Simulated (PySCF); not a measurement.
```yaml
atoms:
  - { symbol: Ge, position_ang: [-0.6582, -0.2973, -0.3227] }
  - { symbol: O, position_ang: [0.8575, 0.3429, 0.4307] }
  - { symbol: H, position_ang: [-0.3210, 0.2361, -1.8317] }
  - { symbol: H, position_ang: [1.4234, 0.7968, -0.2133] }
```

Geometry: B3LYP/6-31G*.

These are results of PySCF, Gaussian-basis quantum chemistry of an isolated molecule with PySCF, energy and nuclear gradient, functional PBE0, not measurements.

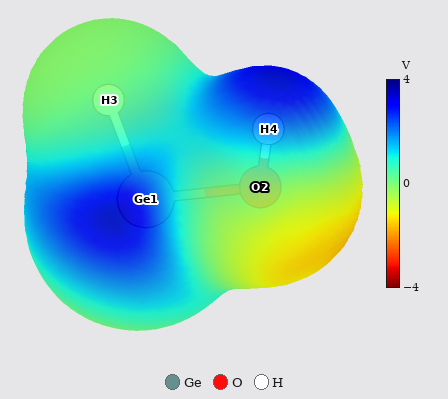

GeH2O (SMILES [OH][GeH]). The electrostatic potential painted on the density surface at 0.004 e/bohr³, seen at a tilt; red is negative and blue positive.

### Where is the surface potential most negative and most positive?

The most negative region (about −1.7 V) lies over O2, the most positive (about +3.4 V) over Ge1 and H4. O2 is a likely acceptor of a hydrogen bond.

Cost: the PySCF run behind this (4 atoms in its input) needed 6.6 s of wall time on 2 threads of Arm Neoverse V1. The host was shared with other jobs, which can slow a run.
